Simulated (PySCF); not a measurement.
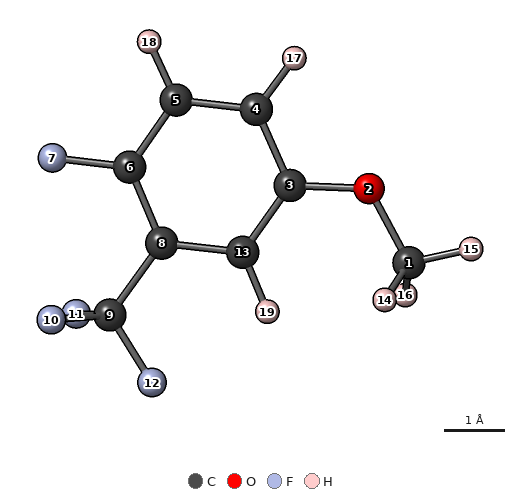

The structure (ball-and-stick view, seen at a tilt; atoms are numbered from 1 in the order of the input).

**Single-point calculation, with input and output: C8H6F4O**

C8H6F4O, computed with M06-2X/def2-SVP single-point energy, IEF-PCM methanol (PySCF 2.14.0).

The geometry comes from this level: GFN1-xTB.

**Input file**
```
{"job": {"xc": "M06-2X", "basis": "def2-SVP", "solvent": "methanol", "kind": "sp"}, "charge": 0, "multiplicity": 1}
C      2.754287    -1.328712     0.083504
O      2.389216     0.027026    -0.106638
C      1.087193     0.394554    -0.106640
C      0.831562     1.756689    -0.302693
C     -0.467185     2.228938    -0.318897
C     -1.512097     1.335755    -0.138538
F     -2.760822     1.793767    -0.154831
C     -1.283399    -0.019415     0.057649
C     -2.437299    -0.969780     0.251240
F     -3.166908    -0.652131     1.325169
F     -3.257762    -0.975428    -0.803925
F     -2.007914    -2.227537     0.423902
C      0.028031    -0.492337     0.073518
H      2.420467    -1.697662     1.060209
H      3.844124    -1.357600     0.039988
H      2.342795    -1.966518    -0.707308
H      1.668532     2.429789    -0.440800
H     -0.681957     3.278968    -0.469267
H      0.199332    -1.549117     0.226897
```

The first line tells a small driver script what to run in PySCF; the rest is the geometry in Å.

Machine: 1 CPU thread, shared host.

Command:
```bash
OMP_NUM_THREADS=1 python <driver script> task.json out
```

**The program's output**
```
coarse grid: 82656 points
cycle   1  E = -781.9630162330  dE =  2.878e+00  |g| = 1.079e+00  |ddm| = 5.210e+00
cycle   2  E = -781.9327895857  dE =  3.023e-02  |g| = 1.228e+00  |ddm| = 1.991e+00
cycle   3  E = -782.1852434222  dE = -2.525e-01  |g| = 8.653e-02  |ddm| = 1.119e+00
cycle   4  E = -782.1864190735  dE = -1.176e-03  |g| = 4.779e-02  |ddm| = 1.330e-01
cycle   5  E = -782.1869534120  dE = -5.343e-04  |g| = 1.047e-02  |ddm| = 5.946e-02
cycle   6  E = -782.1869778281  dE = -2.442e-05  |g| = 2.509e-03  |ddm| = 1.294e-02
cycle   7  E = -782.1869792195  dE = -1.391e-06  |g| = 5.710e-04  |ddm| = 3.214e-03
final grid: 179520 points
cycle   8  E = -782.1869610161  dE = -5.529e-06  |g| = 1.167e-03  |ddm| = 1.547e-02
cycle   9  E = -782.1869611747  dE = -1.586e-07  |g| = 1.055e-03  |ddm| = 2.634e-03
cycle  10  E = -782.1869613955  dE = -2.208e-07  |g| = 1.821e-04  |ddm| = 1.085e-03
cycle  11  E = -782.1869614027  dE = -7.238e-09  |g| = 8.508e-05  |ddm| = 3.137e-04
cycle  12  E = -782.1869614045  dE = -1.822e-09  |g| = 2.190e-05  |ddm| = 1.208e-04
cycle  13  E = -782.1869614047  dE = -1.230e-10  |g| = 6.332e-06  |ddm| = 2.906e-05
```

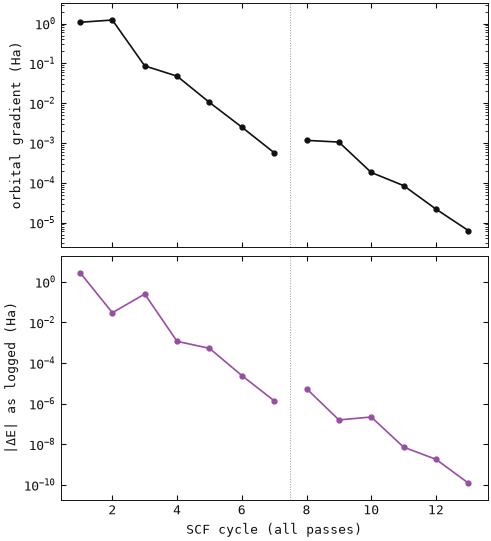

Convergence of the self-consistent field: orbital gradient and size of the energy change against the SCF cycle. The dotted line marks the change from a coarse to the final integration grid. The first 7 cycles use a coarse grid, the final grid takes over at cycle 8, and the field converges after 13 cycles in all.

```
converged SCF energy = -782.1869614047
```

**Summary**

| quantity | value |
| --- | --- |
| outcome | converged |
| total energy | −782.186961 hartree |
| HOMO | −7.79 eV |
| LUMO | −0.14 eV |
| dipole moment | 4.28 D |
| wall time | 32 s |
| peak memory | 1 GiB |

Hardware used: one thread of Intel Xeon at 2.6 GHz. The machine was shared with other jobs.
